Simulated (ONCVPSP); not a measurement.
# An ONCV potential for chlorine, from input to tests

Aim: build the potential from the settings below, then test how well it stands in for the atom: other configurations, scattering, ghost states and the plane-wave cutoff that it needs.

Program: ONCVPSP 4.0.1. Reference atom: PBE, scalar-relativistic, spherical and spin-unpolarised. All values are calculated.

**1. Settings**

The settings as typed:

```json
{
  "element": "chlorine (Cl, Z = 17)",
  "type": "optimised norm-conserving Vanderbilt (ONCV)",
  "frozen core": "[Ne]",
  "valence charge": "7",
  "reference configuration": "3s2 3p5",
  "partial waves": "3s: rc 0.95 bohr, ncon 3, nbas 8, qcut 5.4 1/bohr, 3 projectors, debl 0.6 Ha; 3p: rc 1.55 bohr, ncon 4, nbas 8, qcut 4.5 1/bohr, 3 projectors, debl 2.8 Ha; d scattering state at 0.05 Ha: rc 1.35 bohr, ncon 4, nbas 9, qcut 7.1 1/bohr, 2 projectors, debl 1.8 Ha",
  "local potential": "polynomial inside 0.95 bohr (lpopt 5, dvloc0 1 Ha)",
  "core correction": "not asked for"
}
```

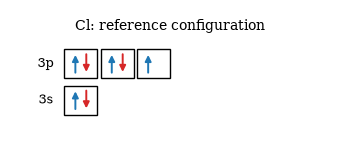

The outer shells as boxes. The arrows follow Hund's rule for the drawing; the calculation itself is spin-unpolarised.

An earlier all-electron run gives the scale for the radii.

All-electron outer shells of the reference configuration (PBE, scalar-relativistic, ld1.x):

```tsv
shell	level (eV)	outermost node (bohr)	outermost maximum (bohr)
2s	-252.70	0.12	0.36
2p	-191.63	–	0.30
3s	-20.69	0.55	1.29
3p	-8.59	0.53	1.43
```

**2. Generation**

Cl.dat

```
# ATOM AND REFERENCE CONFIGURATION
# atsym  z   nc   nv     iexc    psfile
  Cl 17.00    3    2        4      upf
#
#   n    l    f
    1    0    2.00
    2    0    2.00
    2    1    6.00
    3    0    2.00
    3    1    5.00
#
# PSEUDOPOTENTIAL AND OPTIMIZATION
# lmax
    2
#
#   l,   rc,      ep,       ncon, nbas, qcut
    0    0.95    0.00    3    8    5.40
    1    1.55    0.00    4    8    4.50
    2    1.35    0.05    4    9    7.10
#
# LOCAL POTENTIAL
# lloc, lpopt,  rc(5),   dvloc0
    4    5    0.95    1.00
#
# VANDERBILT-KLEINMAN-BYLANDER PROJECTORs
# l, nproj, debl
    0    3    0.60
    1    3    2.80
    2    2    1.80
#
# MODEL CORE CHARGE
# icmod, fcfact, rcfact
    0    0.00    0.00
#
# LOG DERIVATIVE ANALYSIS
# epsh1, epsh2, depsh
   -2.00    5.00    0.02
#
# OUTPUT GRID
# rlmax, drl
    6.00    0.01
#
# TEST CONFIGURATIONS
# ncnf
    4
# nvcnf
#   n    l    f
    2
    3    0    2.00
    3    1    4.00
#
    2
    3    0    2.00
    3    1    3.00
#
    2
    3    0    2.00
    3    1    2.00
#
    2
    3    0    2.00
    3    1    1.00
#
```

On the command line:

```sh
$ oncvpsp.x < Cl.dat > Cl.out
```

What the program wrote to Cl.out (without the consistency checks and plot data):

```text
ONCVPSP  (Optimized Norm-Conservinng Vanderbilt PSeudopotential)
scalar-relativistic version 4.0.1

#   n    l    f        energy (Ha)
    1    0    2.00    -1.0110868E+02
    2    0    2.00    -9.2864454E+00
    2    1    6.00    -7.0422518E+00
    3    0    2.00    -7.6041725E-01
    3    1    5.00    -3.1586689E-01

Reference configufation results
  iterations    23
  all-electron total energy (Ha)   -4.61433302D+02

Begin loop to  construct optimized pseudo wave functions
and semi-local pseudopoentials for all angular momenta

WARNING wellstate: negative energy specified for n= 4 l=  0
WARNING scattering state with energy  0.25000000
WARNING will be used for the first projector

   Wellstate for l =  0  n =  4
     eigenvalue =   0.2500
     asymptotic potential =   0.7500
     half-point radius =  5.1743

   Wellstate for l =  0  n =  5
     eigenvalue =   0.8500
     asymptotic potential =   1.3500
     half-point radius =  5.6337

Calculating optimized projector #   1

 for l=   0

    Fraction of norm inside rc  0.132265
    Optimizing pswf for qcut=   5.41 a_B^-1,  ecut=  14.65 Ha
    Residual kinetic energy error=  7.68D-03 Ha

    Energy error per electron        Cutoff
         Ha          eV             Ha
         0.01000     0.27211       11.98
         0.00100     0.02721      198.51
         0.00010     0.00272      256.27
         0.00001     0.00027      383.50

Calculating optimized projector #   2

 for l=   0

    Fraction of norm inside rc  0.029038
    Optimizing pswf for qcut=   5.41 a_B^-1,  ecut=  14.65 Ha
    Residual kinetic energy error=  1.66D-03 Ha

    Energy error per electron        Cutoff
         Ha          eV             Ha
         0.01000     0.27211        9.30
         0.00100     0.02721       20.95
         0.00010     0.00272      302.31
         0.00001     0.00027      352.00

Calculating optimized projector #   3

 for l=   0

    Fraction of norm inside rc  0.026164
    Optimizing pswf for qcut=   5.41 a_B^-1,  ecut=  14.65 Ha
    Residual kinetic energy error=  2.67D-03 Ha

    Energy error per electron        Cutoff
         Ha          eV             Ha
         0.01000     0.27211       10.66
         0.00100     0.02721       20.94
         0.00010     0.00272      307.81
         0.00001     0.00027      427.35

   Wellstate for l =  1  n =  5
     eigenvalue =   2.4841
     asymptotic potential =   2.9841
     half-point radius =  3.4165

   Wellstate for l =  1  n =  6
     eigenvalue =   5.2841
     asymptotic potential =   5.7841
     half-point radius =  3.1614

Calculating optimized projector #   1

 for l=   1

    Fraction of norm inside rc  0.414520
    Optimizing pswf for qcut=   4.50 a_B^-1,  ecut=  10.12 Ha
    Residual kinetic energy error=  2.45D-04 Ha

    Energy error per electron        Cutoff
         Ha          eV             Ha
         0.01000     0.27211        5.28
         0.00100     0.02721        7.36
         0.00010     0.00272       27.74
         0.00001     0.00027       79.85

Calculating optimized projector #   2

 for l=   1

    Fraction of norm inside rc  0.100564
    Optimizing pswf for qcut=   4.50 a_B^-1,  ecut=  10.12 Ha
    Residual kinetic energy error=  2.97D-04 Ha

    Energy error per electron        Cutoff
         Ha          eV             Ha
         0.01000     0.27211        6.79
         0.00100     0.02721        8.73
         0.00010     0.00272       19.24
         0.00001     0.00027       52.87

Calculating optimized projector #   3

 for l=   1

    Fraction of norm inside rc  0.088525
    Optimizing pswf for qcut=   4.50 a_B^-1,  ecut=  10.12 Ha
    Residual kinetic energy error=  7.24D-03 Ha

    Energy error per electron        Cutoff
         Ha          eV             Ha
         0.01000     0.27211        9.87
         0.00100     0.02721       16.33
         0.00010     0.00272       86.73
         0.00001     0.00027      140.30

   Wellstate for l =  2  n =  3
     eigenvalue =   0.0500
     asymptotic potential =   0.5500
     half-point radius = 36.8405

   Wellstate for l =  2  n =  4
     eigenvalue =   1.8500
     asymptotic potential =   2.3500
     half-point radius =  2.8610

Calculating optimized projector #   1

 for l=   2

    Fraction of norm inside rc  0.000866
    Optimizing pswf for qcut=   7.11 a_B^-1,  ecut=  25.28 Ha
    Residual kinetic energy error=  3.21D-06 Ha

    Energy error per electron        Cutoff
         Ha          eV             Ha
         0.01000     0.27211        0.20
         0.00100     0.02721        4.84
         0.00010     0.00272       13.80
         0.00001     0.00027       21.59

Calculating optimized projector #   2

 for l=   2

    Fraction of norm inside rc  0.241812
    Optimizing pswf for qcut=   7.11 a_B^-1,  ecut=  25.28 Ha
    Residual kinetic energy error=  5.32D-03 Ha

    Energy error per electron        Cutoff
         Ha          eV             Ha
         0.01000     0.27211       23.24
         0.00100     0.02721       31.52
         0.00010     0.00272       79.05
         0.00001     0.00027      157.47

Construct Vanderbilt / Kleinmman-Bylander projectors

B matrix Hermiticity error, ll=   0
   1   2    4.0150E-05
   1   3   -6.1774E-05
   2   3    1.1076E-05

  Orthonormal projector coefficients -3.2868E+02 -5.2885E+01  6.7702E+00

B matrix Hermiticity error, ll=   1
   1   2   -1.5889E-04
   1   3    2.3865E-04
   2   3    1.2744E-04

  Orthonormal projector coefficients  7.2224E+00  2.9502E+00  6.7239E-01

B matrix Hermiticity error, ll=   2
   1   2    5.2065E-06

  Orthonormal projector coefficients -6.9943E+00 -1.9364E+00

Pseudoatom total energy  -14.927175

Diagnostic tests using Vanderbilt-Kleinman-Bylander pseudopotentials
  1 or more projectors used as specified by nproj input data

   l    rcore       rmatch      e in        delta e   norm test  slope test

   0   0.9519532   0.9808566  -0.7604173  -0.0001139   0.9999306   1.0002238
   0   0.9519532   0.9808566   0.2500000  -0.0005735   1.0001991   1.0001991
   0   0.9519532   0.9808566   0.8500000  -0.0004464   1.0002267   1.0002267

   1   1.5547123   1.6019167  -0.3158669  -0.0000020   1.0000436   1.0000701
   1   1.5547123   1.6019167   2.4841331   0.0000081   1.0002181   1.0002181
   1   1.5547123   1.6019167   5.2841331   0.0001574   1.0002770   1.0002770

   2   1.3548664   1.3960031   0.0500000   0.0000122   1.0000643   1.0000643
   2   1.3548664   1.3960031   1.8500000   0.0000095   1.0001541   1.0001541

 Testing for bound ghosts
   n   l    E NL Schr. Eq   E Basis Diag.   E Cutoff

       0                       -9.484643    489.94  WARNING - GHOST(-)
   1   0       -0.760531       -0.671248    489.94

   2   1       -0.315869       -0.306564    162.94

 Testing for highly-localized positive-energy ghosts
       l    <radius>/rc     E Basis Diag.   E Cutoff

       0        0.463341        5.237297    489.94  WARNING - GHOST(+)

Test configuration 0

   n   l     f        eae           eps        diff
   1   0  2.0000 -101.10868280
   2   0  2.0000   -9.28644538
   2   1  6.0000   -7.04225176
   3   0  2.0000   -0.76041725   -0.76053112   -1.14D-04
   3   1  5.0000   -0.31586689   -0.31586891   -2.01D-06

    Total energies and differences
      AE_ref= -4.61433302D+02  AE_tst= -4.61433302D+02  dif=  0.00D+00
      PS_ref= -1.49271749D+01  PS_tst= -1.49271749D+01  dif= -7.11D-15
      PSP excitation error=  7.11D-15

Test configuration 1

   n   l     f        eae           eps        diff
   1   0  2.0000 -101.58997250
   2   0  2.0000   -9.75782389
   2   1  6.0000   -7.51474620
   3   0  2.0000   -1.17943899   -1.17949648   -5.75D-05
   3   1  4.0000   -0.71388463   -0.71383576    4.89D-05

    Total energies and differences
      AE_ref= -4.61433302D+02  AE_tst= -4.60923400D+02  dif=  5.10D-01
      PS_ref= -1.49271749D+01  PS_tst= -1.44172374D+01  dif=  5.10D-01
      PSP excitation error= -3.46D-05

Test configuration 2

   n   l     f        eae           eps        diff
   1   0  2.0000 -102.16287788
   2   0  2.0000  -10.31132582
   2   1  6.0000   -8.07035097
   3   0  2.0000   -1.65066312   -1.65035213    3.11D-04
   3   1  3.0000   -1.16439521   -1.16397651    4.19D-04

    Total energies and differences
      AE_ref= -4.61433302D+02  AE_tst= -4.59988241D+02  dif=  1.45D+00
      PS_ref= -1.49271749D+01  PS_tst= -1.34822005D+01  dif=  1.44D+00
      PSP excitation error=  8.73D-05

Test configuration 3

   n   l     f        eae           eps        diff
   1   0  2.0000 -102.81896836
   2   0  2.0000  -10.93703232
   2   1  6.0000   -8.69929363
   3   0  2.0000   -2.16371979   -2.16237362    1.35D-03
   3   1  2.0000   -1.65791535   -1.65642291    1.49D-03

    Total energies and differences
      AE_ref= -4.61433302D+02  AE_tst= -4.58580469D+02  dif=  2.85D+00
      PS_ref= -1.49271749D+01  PS_tst= -1.20752055D+01  dif=  2.85D+00
      PSP excitation error=  8.64D-04

Test configuration 4

   n   l     f        eae           eps        diff
   1   0  2.0000 -103.55345251
   2   0  2.0000  -11.62888412
   2   1  6.0000   -9.39564964
   3   0  2.0000   -2.71129017   -2.70763424    3.66D-03
   3   1  1.0000   -2.18760453   -2.18369536    3.91D-03

    Total energies and differences
      AE_ref= -4.61433302D+02  AE_tst= -4.56660580D+02  dif=  4.77D+00
      PS_ref= -1.49271749D+01  PS_tst= -1.01577367D+01  dif=  4.77D+00
      PSP excitation error=  3.28D-03
```

It took 4.7 s on 1 thread of Intel Xeon Platinum 8488C, shared host.

The projector energies used in the s channel were -0.760, 0.250, 0.850 Ha; the program set a typed value aside.

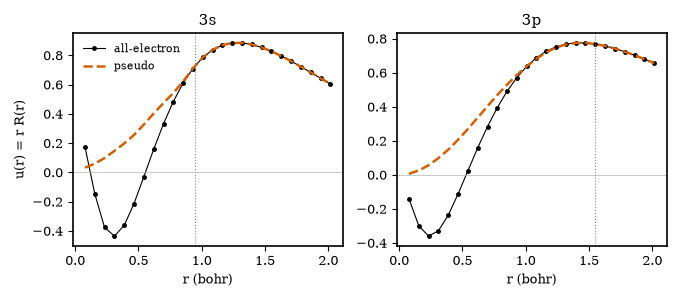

All-electron and pseudo partial waves (3s, 3p), with the matching radii dotted. The curves join 26 sampled radii.

**3. The configuration tests of the same run**

Energies count from the reference configuration 3s2 3p5; the error is all-electron less pseudo.

```tsv
valence configuration	charge	ΔE all-electron (eV)	error AE − PS (meV)
3s2 3p4	+1	13.875	-0.9
3s2 3p3	+2	39.322	+2.4
3s2 3p2	+3	77.630	+24
3s2 3p1	+4	129.872	+89
```

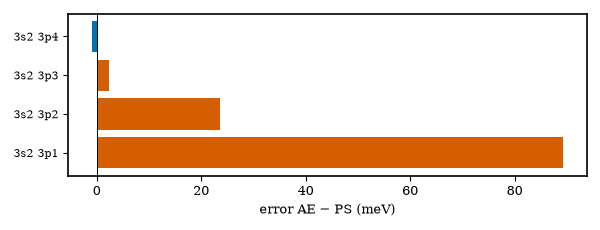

Error of the potential in each test configuration.

**4. Logarithmic derivatives**

Taken from the files of the generation run. The phase is arctan(r·R′/R) of the radial function R, unwrapped, with energies in Ha. A pole is an energy at which the radial function vanishes at the test radius. The pseudo phase is shifted by a multiple of π to meet the all-electron one at the reference energy. Levels narrower than the energy grid can be missing from the poles. The last column is the largest difference on the grid between −0.5 and +0.5 Ha.

```tsv
channel	radius (bohr)	reference (Ha)	poles AE	poles PS	window around the reference with phases within 0.05 rad (Ha)	largest difference near zero (rad)
s	0.96	-0.76	none	3.98	below 4.0	0.000
p	1.57	-0.32	1.84	1.84	the whole range	0.000
d	1.37	0.05	3.25	3.25	the whole range	0.000
```

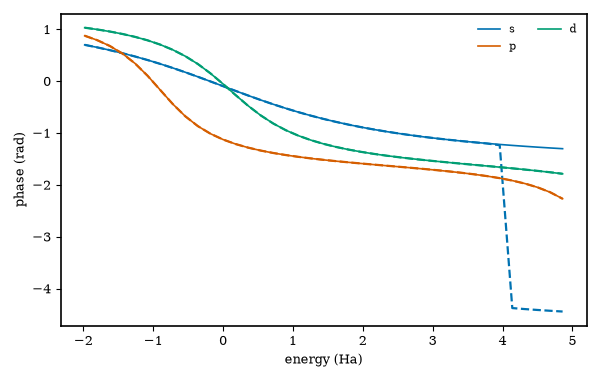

All-electron (solid) and pseudo (dashed) phases against energy.

**5. Plane-wave cutoff and ghosts**

From the same output: the cutoffs (Ha) at which the residual kinetic energy of the hardest occupied pseudo-wave falls to 1 and 0.1 mHa per electron are 199 Ha and 256 Ha.

The program's own ghost test: GHOST(-) flagged for s at -258.1 eV; GHOST(+) flagged for s at 142.5 eV.

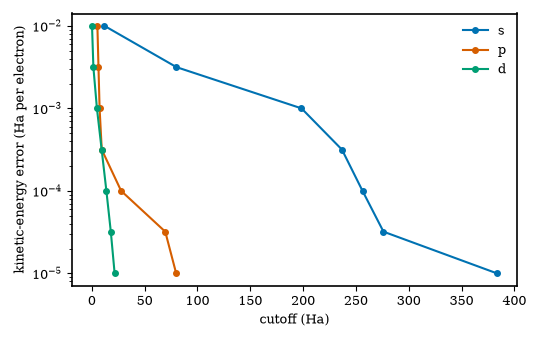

Convergence profile of the first projector's wave in each channel.

**6. Summary of results**

| quantity | value |
| --- | --- |
| cutoffs for 1 and 0.1 mHa per electron, occupied waves | 199 Ha and 256 Ha |
| bound ghosts | s at -258.09 eV |
| GHOST(+) flags | s at 143 eV |
| largest test error (AE − PS) | +89 meV, for 3s2 3p1 |
| largest phase difference near zero energy, channels read | 0.000 rad |
| projector energies reset by the program | s: -0.760, 0.250, 0.850 Ha |

It has a bound ghost (s), a state that the atom doesn't have, and that rules the file out. Close by lies the frozen 2s level (-252.7 eV). By total energies transferability is fair: the largest error is 89 meV on 129.9 eV, for 3s2 3p1. That test lies far up in energy; among those under 40 eV, nearer to bonding, the largest error is 2.4 meV. The potential is very hard: the looser tolerance needs 199 Ha. At the looser tolerance the 3s wave is the slowest; 3p needs 7 Ha. Near zero energy the phases of the channels with partial waves agree within 0.001 rad. The program also flags highly localised states, GHOST(+) (s). These are tests on the free atom; a crystal test is still owed.
